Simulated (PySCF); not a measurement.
# Run report: C$_{3}$H$_{8}$GeO$_{2}$S, NMR shielding calculation

The run: NMR shielding calculation of C$_{3}$H$_{8}$GeO$_{2}$S. Method and program: GIAO PBE0/pcSseg-1 NMR shielding, non-relativistic, gas phase (PySCF 2.14.0).

The geometry comes from this level: GFN2-xTB, coordinate held. Figures and captions count atoms from 1; the log counts them from 0 in places.

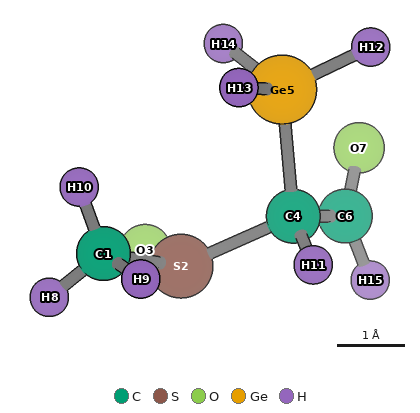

*The structure as given in the input (ball-and-stick view, seen at a tilt; atoms are numbered from 1 in the order of the input). Sticks mark near contacts.*

Bond lengths as drawn: C–C 1.47 Å, C–Ge 1.99 Å, C–H 1.08 to 1.10 Å, C–O 1.21 Å, C–S 1.86 to 1.91 Å, Ge–H 1.49 to 1.51 Å and O–S 1.46 Å.

### Input file
```
{"job": {"kind": "nmr", "xc": "PBE0", "basis": "pcSseg-1", "every": 1, "pop": false}, "charge": 0, "multiplicity": 1}
C      2.307503     0.124370    -0.328346
S      0.944012    -1.064991     0.092430
O      1.000363    -1.688932     1.407884
C     -0.728962    -0.376237    -0.514110
Ge    -1.100227     1.416166     0.263768
C     -1.761411    -1.258262     0.041574
O     -2.458108    -0.887217     0.954493
H      3.205643    -0.461012    -0.170980
H      2.150919     0.326374    -1.380621
H      2.344548     1.044463     0.249685
H     -0.555053    -0.477075    -1.580436
H     -2.505996     1.822632     0.001748
H     -0.168947     2.386281    -0.412573
H     -0.789996     1.397964     1.716910
H     -1.864610    -2.265745    -0.393816
```

The first line tells a small driver script what to run in PySCF; the rest is the geometry in Å.

Machine: 1 CPU thread, shared host.

Launched with:
```bash
OMP_NUM_THREADS=1 python <driver script> task.json out
```

### Log
```
coarse grid: 59408 points
cycle   1  E = -2743.4093045356  dE =  5.307e-01  |g| = 1.386e+00  |ddm| = 3.793e+00
cycle   2  E = -2741.9026248568  dE =  1.507e+00  |g| = 2.991e+00  |ddm| = 5.088e+00
cycle   3  E = -2743.6293406381  dE = -1.727e+00  |g| = 5.729e-01  |ddm| = 4.646e+00
cycle   4  E = -2743.6856608754  dE = -5.632e-02  |g| = 1.812e-01  |ddm| = 7.417e-01
cycle   5  E = -2743.6898761897  dE = -4.215e-03  |g| = 9.907e-02  |ddm| = 2.352e-01
cycle   6  E = -2743.6916054598  dE = -1.729e-03  |g| = 1.731e-02  |ddm| = 9.077e-02
cycle   7  E = -2743.6916564578  dE = -5.100e-05  |g| = 6.027e-03  |ddm| = 1.984e-02
cycle   8  E = -2743.6916655803  dE = -9.123e-06  |g| = 1.404e-03  |ddm| = 8.414e-03
final grid: 123800 points
cycle   9  E = -2743.6916992008  dE =  3.427e-07  |g| = 2.070e-03  |ddm| = 4.652e-03
cycle  10  E = -2743.6916977719  dE =  1.429e-06  |g| = 3.287e-03  |ddm| = 5.174e-03
cycle  11  E = -2743.6917001511  dE = -2.379e-06  |g| = 3.957e-04  |ddm| = 3.307e-03
cycle  12  E = -2743.6917001801  dE = -2.907e-08  |g| = 5.197e-05  |ddm| = 4.224e-04
cycle  13  E = -2743.6917001808  dE = -6.553e-10  |g| = 2.530e-05  |ddm| = 9.880e-05
```

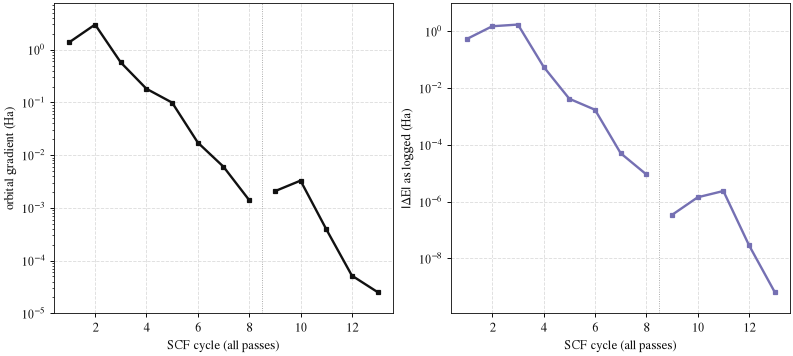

*Convergence of the self-consistent field: orbital gradient and size of the energy change against the SCF cycle. The dotted line marks the change from a coarse to the final integration grid.*

The first 8 cycles use a coarse grid, the final grid takes over at cycle 9, and the field converges after 13 cycles in all.

```
converged SCF energy = -2743.6917001808

GIAO shielding tensors (ppm)
atom      isotropic    diamagn.    paramagn.     s11        s22        s33       span
  0 C      139.383     255.204    -115.821    107.191    128.529    182.430     75.239
  1 S      184.398    1052.474    -868.076     24.047    146.724    382.423    358.376
  2 O      239.072     397.701    -158.629    -60.078    244.142    533.153    593.230
  3 C      118.741     262.179    -143.438     87.368    122.803    146.051     58.682
  4 Ge    1600.071    2756.540   -1156.469   1548.043   1599.248   1652.923    104.880
  5 C      -17.640     247.864    -265.505   -101.311    -56.560    104.950    206.261
  6 O     -421.749     400.470    -822.218  -1108.175   -487.207    330.137   1438.312
  7 H       28.593      29.008      -0.415     25.610     26.766     33.403      7.793
  8 H       29.712      31.549      -1.837     26.474     28.117     34.546      8.072
  9 H       28.274      30.823      -2.549     23.910     28.061     32.851      8.942
 10 H       28.045      34.357      -6.311     24.911     28.116     31.109      6.198
 11 H       27.945      29.442      -1.497     21.422     22.222     40.192     18.770
 12 H       28.206      30.326      -2.120     21.489     24.249     38.880     17.391
 13 H       27.404      29.819      -2.415     21.277     22.735     38.201     16.924
 14 H       21.514      27.686      -6.172     19.244     20.333     24.966      5.722
```

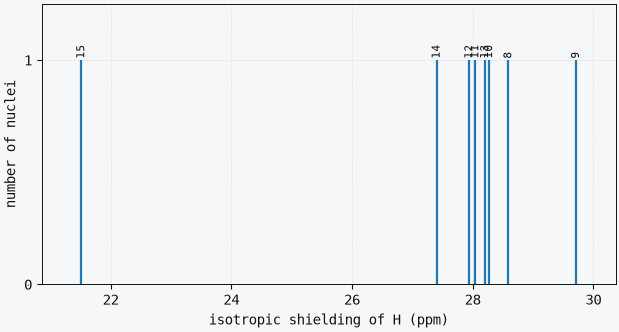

*Isotropic shieldings of the hydrogen nuclei in this fixed geometry, labelled by atom number; shielding grows to the right, so chemical shift grows to the left.*

The least shielded is H15 (21.5 ppm), the most shielded H9 (29.7 ppm).

### Results in brief

| quantity | value |
| --- | --- |
| outcome | converged |
| total energy | −2743.691700 hartree |
| HOMO | −6.08 eV |
| LUMO | −1.89 eV |
| dipole moment | 4.85 D |
| isotropic shielding, C | −17.6 to 139.4 ppm |
| isotropic shielding, S | 184.4 ppm |
| isotropic shielding, O | −421.7 to 239.1 ppm |
| isotropic shielding, Ge | 1600.1 ppm |
| isotropic shielding, H | 21.5 to 29.7 ppm |
| wall time | 27 s |
| peak memory | 0.8 GiB |

Spin–orbit coupling is left out, which matters for the heavy atoms.

Hardware: one thread of Arm Neoverse V2. The machine was shared with other jobs.
